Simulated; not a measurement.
# ReS: magnetic states, part 2 of 3

This session on ReS sets out to relax the cell, then find which magnetic order is lowest, then follow the energy without spin against volume.

DFT PBE, scalar-relativistic, plane waves, PAW. Earlier steps stand in the parts before.

## Step 4: The relaxation

input.yaml

```yaml
crystal:
  lattice:
    - [3.6674246109, 0.0, 0.0]
    - [-1.8337123055, 3.1760828794, 0.0]
    - [0.0, 0.0, 5.2131301395]
  atoms:
    - { symbol: Re, position: [0.0, 0.0, 0.0] }
    - { symbol: Re, position: [0.0, 0.0, 0.5] }
    - { symbol: S, position: [0.3333333333, 0.6666666667, 0.25] }
    - { symbol: S, position: [0.6666666667, 0.3333333333, 0.75] }
basis:
  ecutwfc: 420
kpoints:
  mp_grid: { grid: [12, 12, 8] }
hamiltonian:
  xc: pbe
scf:
  occupations: { method: gaussian, width: 0.1 }
output:
  forces: true
  stress: true
  eigenvalues: true
relax:
  adjacent_minimum: "off"
  f_tol: 0.01
  max_steps: 80
  cell: { stress_tol: 0.05 }
```

The run is started by

```sh
$ dft run input.yaml --threads 1 --pin off --max-ram 2560MiB --backend cpu --events-out ev --progress --plain --runs-dir out
```

Log:

```text
Warning: RAYON_NUM_THREADS=1 ignored (pool sized by the plan → 1); use --threads N
[... 9 set-up lines as earlier in the session ...]
Crystal: 4 atoms, lattice volume = 60.723 Å³
Basis set: ecut = 420 eV, 1169 PW (Γ), exchange–correlation on 50×50×72 points (8 copies of the dense FFT grid, shifted against one another)
Bands: 26, of which v1, the nominal top of the filled ones, is band 21 counted from 1 (20 counted from 0)
[... 1 set-up line as earlier in the session ...]
Space group: P63/mmc (ITA 194), of the structure as read, at distance tolerance 3.9e-5 Å
k-points: 95 of 1152
[... 8 set-up lines as earlier in the session ...]
SCF iter   1: F=—  HF=-23538.478180 eV  |F-HF|=—  |Δ(HF+E_count)|=         —  Δρ=8.20e-3  dr2=1.41e-2  ethr=1.77e-3  ⟨swp⟩=5.1  Hψ=10550  notcnv=0
preconditioner: auto → Kerker (q_TF=auto, 2.566 Å⁻¹)  [metal: Δε(μ)=0.032 eV  Ē_g=7.766 eV  σ=0.100 eV  W_gap=0.18  n_scr=22 (ndim 8)  ℏωp=24.3 eV  f_vac=0.000  D(μ)=2.58/eV (n_scr^D=22)]
SCF iter   2: F=—  HF=-23538.477768 eV  |F-HF|=—  |Δ(HF+E_count)|=   4.13e-4  Δρ=4.63e-3  dr2=4.98e-3  ethr=3.36e-5  ⟨swp⟩=1.9  Hψ=3478  notcnv=0
SCF iter   3: F=—  HF=-23538.478220 eV  |F-HF|=—  |Δ(HF+E_count)|=   4.52e-4  Δρ=4.70e-4  dr2=1.07e-4  ethr=1.19e-5  ⟨swp⟩=2.8  Hψ=4249  notcnv=0
SCF iter   4: F=—  HF=-23538.478227 eV  |F-HF|=—  |Δ(HF+E_count)|=   6.74e-6  Δρ=1.28e-4  dr2=9.77e-6  ethr=2.56e-7  ⟨swp⟩=2.3  Hψ=3338  notcnv=0
SCF iter   5: F=—  HF=-23538.478356 eV  |F-HF|=—  |Δ(HF+E_count)|=   1.30e-4  Δρ=3.66e-5  dr2=6.65e-7  ethr=2.33e-8  ⟨swp⟩=2.4  Hψ=3625  notcnv=0
SCF iter   6: F=-23538.478357 eV  HF=-23538.478357 eV  |F-HF|=2.45e-8  |Δ(HF+E_count)|=   3.23e-7  Δρ=1.03e-5  dr2=4.33e-8  ethr=2.38e-10  ⟨swp⟩=6.9  Hψ=10425  notcnv=0
SCF 1 converged in 6 iterations: F = -23538.478357 eV  dr2 = 4.33e-8
relax step   1: F+E_penalty+E_count = -23538.47835667 eV  Δ(F+E_penalty+E_count) = +0.000e0 eV  max|allowed force component| = 3.094e-17 eV/Å  Δτ_max = 0.0000 Å  P = -0.065 GPa  Ω = 60.723 Å³  (6 SCF iters, dr2 threshold 1.00e-7 eV, accepted)
Crystal: 4 atoms, lattice volume = 60.685 Å³
[... 2 set-up lines as earlier in the session ...]
iter 1 solved again at ethr=1.06e-6 eV; its pass at ethr=3.10e-3 eV (dr2=4.44e-4 eV) is discarded
SCF iter   1: F=—  HF=-23538.480510 eV  |F-HF|=—  |Δ(HF+E_count)|=         —  Δρ=9.69e-4  dr2=4.21e-4  ethr=1.06e-6  ⟨swp⟩=2.1  Hψ=14078  notcnv=0
preconditioner: auto → Kerker (q_TF=auto, 2.566 Å⁻¹)  [metal: Δε(μ)=0.023 eV  Ē_g=7.763 eV  σ=0.100 eV  W_gap=0.13  n_scr=22 (ndim 8)  ℏωp=24.3 eV  f_vac=0.000  D(μ)=2.58/eV (n_scr^D=22)]
SCF iter   2: F=—  HF=-23538.480455 eV  |F-HF|=—  |Δ(HF+E_count)|=   5.47e-5  Δρ=5.79e-4  dr2=1.56e-4  ethr=1.00e-6  ⟨swp⟩=1.0  Hψ=2474  notcnv=0
SCF iter   3: F=—  HF=-23538.480546 eV  |F-HF|=—  |Δ(HF+E_count)|=   9.12e-5  Δρ=5.57e-5  dr2=1.15e-6  ethr=3.72e-7  ⟨swp⟩=2.3  Hψ=3605  notcnv=0
iter 4 did not close the SCF: its close was put off for the readings that it lacked (scf_convergence_deferred on its scf_iter line)
SCF iter   4: F=-23538.480546 eV  HF=-23538.480546 eV  |F-HF|=1.06e-10  |Δ(HF+E_count)|=   3.26e-7  Δρ=1.04e-5  dr2=9.49e-8  ethr=2.74e-9  ⟨swp⟩=2.3  Hψ=4261  notcnv=0
iter 5 did not close the SCF: its close was put off for the readings that it lacked (scf_convergence_deferred on its scf_iter line)
SCF iter   5: F=-23538.480546 eV  HF=-23538.480546 eV  |F-HF|=5.21e-9  |Δ(HF+E_count)|=   1.60e-8  Δρ=3.44e-6  dr2=8.26e-9  ethr=2.26e-10  ⟨swp⟩=2.4  Hψ=3560  notcnv=0
SCF iter   6: F=-23538.480546 eV  HF=-23538.480546 eV  |F-HF|=4.80e-10  |Δ(HF+E_count)|=   5.90e-9  Δρ=8.60e-7  dr2=3.93e-10  ethr=1.97e-11  ⟨swp⟩=1.5  Hψ=6562  notcnv=0
SCF 2 converged in 6 iterations: F = -23538.480546 eV  dr2 = 3.93e-10
relax step   2: F+E_penalty+E_count = -23538.48054643 eV  Δ(F+E_penalty+E_count) = -2.190e-3 eV  max|allowed force component| = 1.156e-17 eV/Å  Δτ_max = 0.0000 Å  P = -0.381 GPa  Ω = 60.685 Å³  energy of the carried Pulay correction = +4.516e-6 eV  (6 SCF iters, dr2 threshold 4.00e-7 eV, accepted)
Crystal: 4 atoms, lattice volume = 57.562 Å³
Basis set: ecut = 420 eV, 1105 PW (Γ), exchange–correlation on 50×50×72 points (8 copies of the dense FFT grid, shifted against one another)
iter 1 solved again at ethr=9.01e-5 eV; its pass at ethr=3.10e-3 eV (dr2=3.79e-2 eV) is discarded
SCF iter   1: F=—  HF=-23538.427321 eV  |F-HF|=—  |Δ(HF+E_count)|=         —  Δρ=9.88e-3  dr2=3.85e-2  ethr=9.01e-5  ⟨swp⟩=1.2  Hψ=13878  notcnv=0
preconditioner: auto → Kerker (q_TF=auto, 2.589 Å⁻¹)  [metal: Δε(μ)=0.016 eV  Ē_g=8.124 eV  σ=0.100 eV  W_gap=0.09  n_scr=22 (ndim 8)  ℏωp=25.0 eV  f_vac=0.000  D(μ)=2.86/eV (n_scr^D=22)]
SCF iter   2: F=—  HF=-23538.421571 eV  |F-HF|=—  |Δ(HF+E_count)|=   5.75e-3  Δρ=5.77e-3  dr2=1.37e-2  ethr=9.01e-5  ⟨swp⟩=1.0  Hψ=2474  notcnv=0
SCF iter   3: F=—  HF=-23538.418797 eV  |F-HF|=—  |Δ(HF+E_count)|=   2.77e-3  Δρ=6.65e-4  dr2=1.58e-4  ethr=3.26e-5  ⟨swp⟩=2.6  Hψ=4016  notcnv=0
SCF iter   4: F=—  HF=-23538.418861 eV  |F-HF|=—  |Δ(HF+E_count)|=   6.32e-5  Δρ=1.19e-4  dr2=7.76e-6  ethr=3.77e-7  ⟨swp⟩=2.6  Hψ=3972  notcnv=0
SCF iter   5: F=—  HF=-23538.418865 eV  |F-HF|=—  |Δ(HF+E_count)|=   4.14e-6  Δρ=3.31e-5  dr2=6.87e-7  ethr=1.85e-8  ⟨swp⟩=2.1  Hψ=3491  notcnv=0
SCF iter   6: F=-23538.418865 eV  HF=-23538.418865 eV  |F-HF|=6.19e-9  |Δ(HF+E_count)|=   3.72e-7  Δρ=7.60e-6  dr2=3.46e-8  ethr=9.52e-10  ⟨swp⟩=5.0  Hψ=9768  notcnv=0
SCF 3 converged in 6 iterations: F = -23538.418865 eV  dr2 = 3.46e-8
relax step   3: F+E_penalty+E_count = -23538.41886519 eV  Δ(F+E_penalty+E_count) = +6.168e-2 eV  max|allowed force component| = 2.313e-17 eV/Å  Δτ_max = 0.0000 Å  P = +7.353 GPa  Ω = 57.562 Å³  energy of the carried Pulay correction = +1.434e-3 eV  (6 SCF iters, dr2 threshold 4.00e-7 eV, rejected (line search))
[... from here on, the SCF cycles and remarks between the steps are left out ...]
relax step   4: F+E_penalty+E_count = -23538.48376693 eV  Δ(F+E_penalty+E_count) = -3.220e-3 eV  max|allowed force component| = 2.776e-17 eV/Å  Δτ_max = 0.0000 Å  P = -0.357 GPa  Ω = 60.449 Å³  energy of the carried Pulay correction = +9.478e-5 eV  (9 SCF iters, accepted)
relax step   5: F+E_penalty+E_count = -23538.48569904 eV  Δ(F+E_penalty+E_count) = -1.932e-3 eV  max|allowed force component| = 2.776e-17 eV/Å  Δτ_max = 0.0000 Å  P = -0.037 GPa  Ω = 60.152 Å³  energy of the carried Pulay correction = +2.178e-4 eV  (6 SCF iters, dr2 threshold 4.00e-7 eV, accepted)
relax step   6: F+E_penalty+E_count = -23538.47671377 eV  Δ(F+E_penalty+E_count) = +8.985e-3 eV  max|allowed force component| = 2.082e-17 eV/Å  Δτ_max = 0.0000 Å  P = +0.394 GPa  Ω = 59.472 Å³  energy of the carried Pulay correction = +4.835e-4 eV  (6 SCF iters, dr2 threshold 1.72e-7 eV, rejected (line search))
relax step   7: F+E_penalty+E_count = -23538.48631753 eV  Δ(F+E_penalty+E_count) = -6.185e-4 eV  max|allowed force component| = 2.371e-17 eV/Å  Δτ_max = 0.0000 Å  P = -0.044 GPa  Ω = 60.071 Å³  energy of the carried Pulay correction = +2.482e-4 eV  (8 SCF iters, accepted)
relax step   8: F+E_penalty+E_count = -23538.48394115 eV  Δ(F+E_penalty+E_count) = +2.376e-3 eV  max|allowed force component| = 2.718e-17 eV/Å  Δτ_max = 0.0000 Å  P = +0.208 GPa  Ω = 59.689 Å³  energy of the carried Pulay correction = +3.986e-4 eV  (6 SCF iters, dr2 threshold 9.23e-8 eV, rejected (line search))
relax step   9: F+E_penalty+E_count = -23538.48670203 eV  Δ(F+E_penalty+E_count) = -3.845e-4 eV  max|allowed force component| = 9.541e-18 eV/Å  Δτ_max = 0.0000 Å  P = -0.015 GPa  Ω = 59.954 Å³  energy of the carried Pulay correction = +2.931e-4 eV  (7 SCF iters, accepted)
relax step  10: F+E_penalty+E_count = -23538.48670590 eV  Δ(F+E_penalty+E_count) = -3.873e-6 eV  max|allowed force component| = 1.388e-17 eV/Å  Δτ_max = 0.0000 Å  P = +0.002 GPa  Ω = 59.964 Å³  energy of the carried Pulay correction = +2.901e-4 eV  (6 SCF iters, dr2 threshold 1.02e-8 eV, accepted)
[... 1 set-up line as earlier in the session ...]
iter 1 solved again at ethr=2.12e-7 eV; its pass at ethr=3.10e-3 eV (dr2=8.92e-5 eV) is discarded
SCF iter   1: F=—  HF=-23538.486408 eV  |F-HF|=—  |Δ(HF+E_count)|=         —  Δρ=9.75e-5  dr2=6.64e-7  ethr=2.12e-7  ⟨swp⟩=3.0  Hψ=16917  notcnv=0
preconditioner: auto → Kerker (q_TF=auto, 2.571 Å⁻¹)  [metal: Δε(μ)=0.053 eV  Ē_g=7.834 eV  σ=0.100 eV  W_gap=0.28  n_scr=22 (ndim 8)  ℏωp=24.5 eV  f_vac=0.000  D(μ)=2.43/eV (n_scr^D=22)]
SCF iter   2: F=—  HF=-23538.486490 eV  |F-HF|=—  |Δ(HF+E_count)|=   8.21e-5  Δρ=5.00e-5  dr2=1.65e-7  ethr=1.58e-9  ⟨swp⟩=2.6  Hψ=4397  notcnv=0
SCF iter   3: F=—  HF=-23538.486491 eV  |F-HF|=—  |Δ(HF+E_count)|=   3.39e-7  Δρ=3.28e-6  dr2=1.53e-9  ethr=3.92e-10  ⟨swp⟩=2.8  Hψ=4531  notcnv=0
iter 4 did not close the SCF: its close was put off for the readings that it lacked (scf_convergence_deferred on its scf_iter line)
SCF iter   4: F=-23538.486491 eV  HF=-23538.486491 eV  |F-HF|=1.46e-11  |Δ(HF+E_count)|=   1.06e-9  Δρ=2.40e-7  dr2=1.42e-11  ethr=3.65e-12  ⟨swp⟩=2.9  Hψ=4371  notcnv=0
iter 5 did not close the SCF: its close was put off for the readings that it lacked (scf_convergence_deferred on its scf_iter line)
SCF iter   5: F=-23538.486491 eV  HF=-23538.486491 eV  |F-HF|=3.64e-12  |Δ(HF+E_count)|=  7.28e-12  Δρ=5.69e-8  dr2=2.08e-12  ethr=1.00e-12  ⟨swp⟩=1.0  Hψ=2470  notcnv=0
iter 6 did not close the SCF: its close was put off for the readings that it lacked (scf_convergence_deferred on its scf_iter line)
SCF iter   6: F=-23538.486491 eV  HF=-23538.486491 eV  |F-HF|=0.00e0  |Δ(HF+E_count)|=  3.64e-12  Δρ=1.20e-8  dr2=1.18e-13  ethr=1.00e-12  ⟨swp⟩=1.0  Hψ=2470  notcnv=0
iter 7 did not close the SCF: its close was put off for the readings that it lacked (scf_convergence_deferred on its scf_iter line)
SCF iter   7: F=-23538.486491 eV  HF=-23538.486491 eV  |F-HF|=1.46e-11  |Δ(HF+E_count)|=  1.09e-11  Δρ=3.92e-9  dr2=1.02e-14  ethr=1.00e-12  ⟨swp⟩=1.0  Hψ=2470  notcnv=0
SCF iter   8: F=-23538.486491 eV  HF=-23538.486491 eV  |F-HF|=3.64e-12  |Δ(HF+E_count)|=  3.64e-12  Δρ=9.19e-10  dr2=5.13e-16  ethr=1.00e-12  ⟨swp⟩=1.2  Hψ=5420  notcnv=0
SCF 11 converged in 8 iterations: F = -23538.486491 eV  dr2 = 5.13e-16
relax step  11: F+E_penalty+E_count = -23538.48649081 eV  Δ(F+E_penalty+E_count) = +2.151e-4 eV  max|allowed force component| = 1.475e-17 eV/Å  Δτ_max = 0.0000 Å  P = -0.001 GPa  Ω = 59.964 Å³  stress off target by 1.84e-2 GPa  SCF on the basis re-selected at this cell (its energy is not comparable with the rows above)  (8 SCF iters)
basis re-selected at this cell: Δ(F+E_penalty+E_count) = +2.151e-4 eV, ΔP = -0.003 GPa vs the last step (what re-selecting the basis moved, of the pressure what is left beyond the Pulay correction that the steps carried, after the strain that the cell walked since its last selection, with what the two solves' SCF thresholds leave and, on support functions, any second-order correction that the steps lacked; it is no measure of the basis error at this ecutwfc). This SCF's stress stands 1.84e-2 GPa from its target on what of the cell is left free (relax.cell.stress_tol is 5.00e-2 GPa) and its largest allowed force component is 1.47e-17 eV/Å (relax.f_tol is 1.00e-2 eV/Å): within both
SCF converged after 8 iterations
Free energy (F): -23538.486491 eV
Harris-Foulkes:  -23538.486491 eV  (|F-HF|=3.64e-12)
Internal energy: -23538.474336 eV  (E = F + TS)
E sigma→0 (E₀):  -23538.480414 eV
Entropy (-TS):   -0.012154 eV (-3.039 meV/atom)
Fermi energy:    17.666178 eV
--- Per-component energies (eV) ---
  E_band       = -238.908738
  E_kinetic    = 1305.645805
  E_local      = -2341.878807  (includes V_loc(G=0)·N_el)
  E_nonlocal   = 158.474905
  E_hartree    = 860.428441
  E_xc         = -1002.402784
  E_vxc        = -784.238152  (∫ρ·V_xc dr)
  E_paw        = -18520.432739  (= ΣΔE_a)
  E_vpaw       = -297.769211  (= ΣTr[D̂ρ^β])
  E_aug_tail   = -0.000160  (compensation charges beyond the density's cutoff)
  E_ewald      = -3998.308997
  E_smearing   = -0.012154  (= −TS)
  E_closure    = 0.000000  (closes the sum)
  Σ components = -23538.486491   (vs F -23538.486491, Δ=0.00e0)
--- Forces (eV/Å), atoms counted from 1 ---
  atom   1  Re     0.00000000    -0.00000000    -0.00000000
  atom   2  Re     0.00000000     0.00000000    -0.00000000
  atom   3  S     -0.00000000     0.00000000     0.00000000
  atom   4  S      0.00000000    -0.00000000     0.00000000
  max |Σ_I F_I| component: 1.16e-18 eV/Å
--- Stress (GPa, compression-positive) ---
       -0.010265      -0.000000      -0.000000
       -0.000000      -0.010265       0.000000
       -0.000000       0.000000       0.018384
  P = ⅓ Tr σ = -0.0007 GPa (-0.007 kbar)
--- Band table (eV; the first three rows and the last of 95) ---
  k-point 0: bands = ["-62.4632", "-62.4059", "-25.0284", "-24.3753", "-24.3753", "-24.2756", "-24.2756", "-24.1575", "0.8119", "3.3557", "8.6512", "10.4400", "10.4400", "12.5237", "14.4039", "14.4039", "14.4169", "14.4169", "15.1439", "15.3620", "15.3620", "18.6344", "18.6344", "19.9155", "20.3570", "22.1577"]
  k-point 1: bands = ["-62.4610", "-62.4081", "-24.9969", "-24.3715", "-24.3715", "-24.2795", "-24.2795", "-24.1925", "0.8834", "3.2039", "8.8800", "10.5182", "10.5182", "12.6198", "13.8388", "13.8388", "14.5045", "14.5045", "14.9014", "15.9292", "15.9292", "18.4252", "18.4252", "19.5654", "20.7137", "22.1486"]
  k-point 2: bands = ["-62.4548", "-62.4143", "-24.9066", "-24.3608", "-24.3608", "-24.2911", "-24.2903", "-24.2903", "1.0925", "2.8205", "9.4904", "10.7506", "10.7506", "12.6912", "13.0326", "13.0326", "14.5721", "14.7639", "14.7639", "16.5180", "16.5180", "18.2135", "18.2135", "18.5738", "21.5747", "21.7442"]
  k-point 94: bands = ["-62.4327", "-62.4327", "-24.5923", "-24.5923", "-24.3742", "-24.3742", "-24.3711", "-24.3711", "2.7825", "2.7825", "10.0672", "10.0672", "10.6251", "10.6251", "11.6269", "11.6269", "16.0115", "16.0115", "16.2563", "16.2563", "18.1306", "18.1306", "18.4508", "18.4508", "21.9907", "21.9907"]
--- Relaxed structure (10 steps of the walk, 7 accepted, 1 SCFs on fresh bases) ---
  F+E_penalty+E_count = -23538.48649081 eV   max|allowed force component| = 1.475e-17 eV/Å   (the final SCF, on the basis selected at the relaxed cell)
  cell:  # Å, volume = 59.9637 Å³
    - [3.5948910026705585, 2.8296624939412912e-11, 4.2611768241535724e-30]
    - [-1.7974455013597845, 3.1132669321346675, 4.685372211563244e-19]
    - [3.746450031923828e-33, 7.6904337884289875e-19, 5.357795971627541]
  atoms:
    - { symbol: Re, position: [-9.04940134686333e-35, -2.4002751142381967e-35, -7.696631281857032e-37] }
    - { symbol: Re, position: [-8.425943506694157e-35, -2.407412430484045e-35, 0.5] }
    - { symbol: S, position: [0.33333333333333326, 0.6666666666666665, 0.25] }
    - { symbol: S, position: [0.6666666666666666, 0.3333333333333333, 0.7500000000000001] }
```

It took 90 s on 1 thread of Arm Neoverse V1, shared host; peak memory 0.4 GiB.

The steps of the relaxation:

```
step  E - E(step 1) (eV/cell)  largest force component (eV/Å)  pressure (GPa)  volume (Å³)
   1                   0.0000                          0.0000           -0.07        60.72
   2                  -0.0022                          0.0000           -0.38        60.68
   3                   0.0595                          0.0000            7.35        57.56
   4                  -0.0054                          0.0000           -0.36        60.45
   5                  -0.0073                          0.0000           -0.04        60.15
   6                   0.0016                          0.0000            0.39        59.47
   7                  -0.0080                          0.0000           -0.04        60.07
   8                  -0.0056                          0.0000            0.21        59.69
   9                  -0.0083                          0.0000           -0.01        59.95
  10                  -0.0083                          0.0000            0.00        59.96
  11                  -0.0081                          0.0000            0.00        59.96
```

Step 1 is the start. Step 11 repeats the geometry before it on a plane-wave basis chosen anew for that cell, so its energy need not be comparable with the rows above. Steps 3, 6, 8 were tried and not accepted.

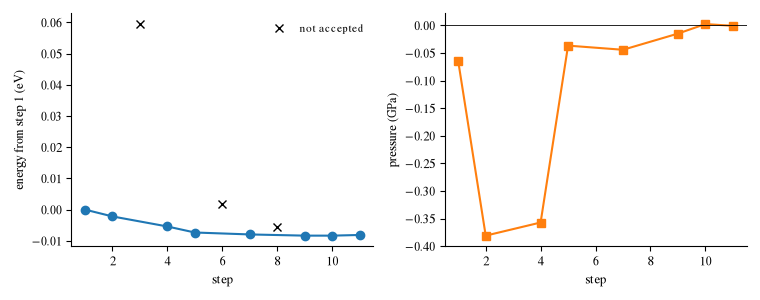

Energy and pressure along the relaxation.

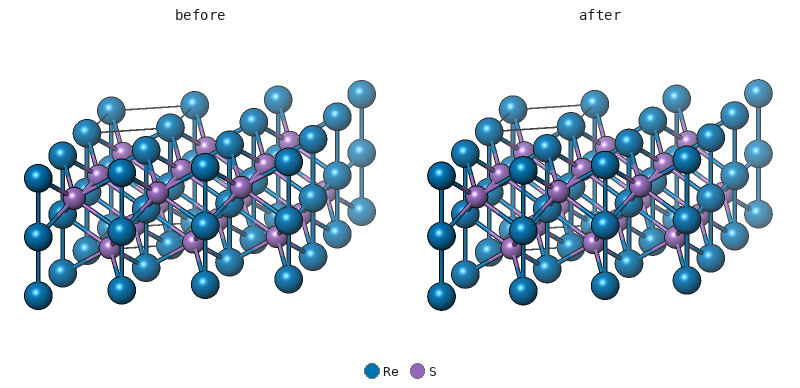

The structure before (left) and after (right) the relaxation, drawn at the same scale.

|  | before | after | change |
| --- | --- | --- | --- |
| a (Å) | 3.667 | 3.595 | -2.0 % |
| b (Å) | 3.667 | 3.595 | -2.0 % |
| c (Å) | 5.213 | 5.358 | +2.8 % |
| volume (Å³/atom) | 15.18 | 14.99 | -1.3 % |
| shortest distance (Å) | 2.486 | 2.470 | -0.6 % |
| space group (0.01 Å) | P6_3/mmc | P6_3/mmc | same |

Forces and stress were held to the start's 24 operations: a distortion of lower symmetry was not tested.

## Step 5: Start: large parallel starting moments

input.yaml

```yaml
crystal:
  lattice:
    - [3.5948910027, 0.0, 0.0]
    - [-1.7974455014, 3.1132669321, 0.0]
    - [0.0, 0.0, 5.3577959716]
  atoms:
    - { symbol: Re, position: [0.0, 0.0, 0.0], spin: 3.5 }
    - { symbol: Re, position: [0.0, 0.0, 0.5], spin: 3.5 }
    - { symbol: S, position: [0.3333333333, 0.6666666667, 0.25] }
    - { symbol: S, position: [0.6666666667, 0.3333333333, 0.75] }
basis:
  ecutwfc: 420
kpoints:
  mp_grid: { grid: [12, 12, 8] }
hamiltonian:
  xc: pbe
scf:
  occupations: { method: gaussian, width: 0.1 }
output:
  forces: true
  stress: true
  eigenvalues: true
  populations: true
magnetization:
  spin_polarized: true
```

The run is started by

```sh
$ dft run input.yaml --threads 1 --pin off --max-ram 2560MiB --backend cpu --events-out ev --progress --plain --runs-dir out
```

Log (excerpt; [...] marks lines left out):

```text
Warning: RAYON_NUM_THREADS=1 ignored (pool sized by the plan → 1); use --threads N
[...]
[... 4 set-up lines as earlier in the session ...]
[...]
Crystal: 4 atoms, lattice volume = 59.964 Å³
Basis set: ecut = 420 eV, 1145 PW (Γ), exchange–correlation on 50×50×72 points (8 copies of the dense FFT grid, shifted against one another)
[...]
WARN: the starting moments were not kept: the SCF closed with an absolute magnetisation of 4.8e-6 μB, where they sum to 7 μB in size (2 sites). That is at most 0.1 of that sum. Measured as dr2_m measures the in/out step, that magnetisation stands 2.7e-12 eV from none, at or under the [...]
  atom   3  S      0.00000000     0.00000000     0.00000000
  atom   4  S     -0.00000000     0.00000000    -0.00000000
[...]
--- Stress (GPa, compression-positive) ---
       -0.010257       0.000000      -0.000000
        0.000000      -0.010257      -0.000000
       -0.000000      -0.000000       0.018407
  P = ⅓ Tr σ = -0.0007 GPa (-0.007 kbar)
--- Band table (eV; the first three rows and the last of 190) ---
[...]
--- Löwdin populations: 4 sites ---
  site symbol       q [e]    m [muB]
     0     Re     14.8054    -0.0000
     1     Re     14.8054    -0.0000
     2      S      5.9588     0.0000
     3      S      5.9588     0.0000
  spilling = 0.011227 (of n_electrons = 42.000000)
```

Wall time 25 s (1 thread of Arm Neoverse V1, shared host); peak memory 0.49 GiB.

Result: -5884.6201 eV/atom at zero smearing, pressure 0.00 GPa and no gap on the mesh. The moments have vanished. The log warns that the starting moments were lost.

## Step 6: Start: antiferromagnetic in the cell, signs +-

input.yaml: that of step 5 with these lines changed.

```diff
@@ -6,4 +6,4 @@
   atoms:
-    - { symbol: Re, position: [0.0, 0.0, 0.0], spin: 3.5 }
-    - { symbol: Re, position: [0.0, 0.0, 0.5], spin: 3.5 }
+    - { symbol: Re, position: [0.0, 0.0, 0.0], spin: 2.0 }
+    - { symbol: Re, position: [0.0, 0.0, 0.5], spin: -2.0 }
     - { symbol: S, position: [0.3333333333, 0.6666666667, 0.25] }
```

The run is started by

```sh
$ dft run input.yaml --threads 1 --pin off --max-ram 2560MiB --backend cpu --events-out ev --progress --plain --runs-dir out
```

Log (excerpt; [...] marks lines left out):

```text
Warning: RAYON_NUM_THREADS=1 ignored (pool sized by the plan → 1); use --threads N
[...]
[... 4 set-up lines as earlier in the session ...]
[...]
Crystal: 4 atoms, lattice volume = 59.964 Å³
Basis set: ecut = 420 eV, 1145 PW (Γ), exchange–correlation on 50×50×72 points (8 copies of the dense FFT grid, shifted against one another)
[...]
WARN: the starting moments were not kept: the SCF closed with an absolute magnetisation of 9.1e-6 μB, where they sum to 4 μB in size (2 sites). That is at most 0.1 of that sum. Measured as dr2_m measures the in/out step, that magnetisation stands 1.1e-11 eV from none, at or under the [...]
  atom   3  S      0.00000000    -0.00000000    -0.00000474
  atom   4  S     -0.00000000     0.00000000     0.00000474
[...]
--- Stress (GPa, compression-positive) ---
       -0.010252       0.000000      -0.000000
        0.000000      -0.010252       0.000000
       -0.000000       0.000000       0.018363
  P = ⅓ Tr σ = -0.0007 GPa (-0.007 kbar)
--- Band table (eV; the first three rows and the last of 262) ---
[...]
--- Löwdin populations: 4 sites ---
  site symbol       q [e]    m [muB]
     0     Re     14.8054    -0.0000
     1     Re     14.8054     0.0000
     2      S      5.9588     0.0000
     3      S      5.9588     0.0000
  spilling = 0.011227 (of n_electrons = 42.000000)
```

It took 88 s on 1 thread of Arm Neoverse V1, shared host; peak memory 0.7 GiB.

Result: -5884.6201 eV/atom at zero smearing, pressure 0.00 GPa and no gap on the mesh. The moments have vanished. The log warns that the starting moments were lost.

## Step 7: The magnetic starts in order of energy

All runs keep the base geometry. Signs run over the atoms with starting moments. Energies are extrapolated to zero smearing. The moments by site are integrated in spheres around the atoms, sized by the neighbour distance.

| start | ends | energy above the lowest (meV/atom) | site moments (μB) | gap on the mesh (eV) | pressure (GPa) | CPU time |
| --- | --- | --- | --- | --- | --- | --- |
| no spin | non-magnetic (imposed) | 0.00 | none | metal | 0.0 | 90 s |
| large parallel starting moments | non-magnetic | 0.00 | none over 0.05 | metal | 0.0 | 25 s |
| antiferromagnetic in the cell, signs +- | non-magnetic | 0.00 | none over 0.05 | metal | 0.0 | 88 s |

(Continued in part 3 of 3.)
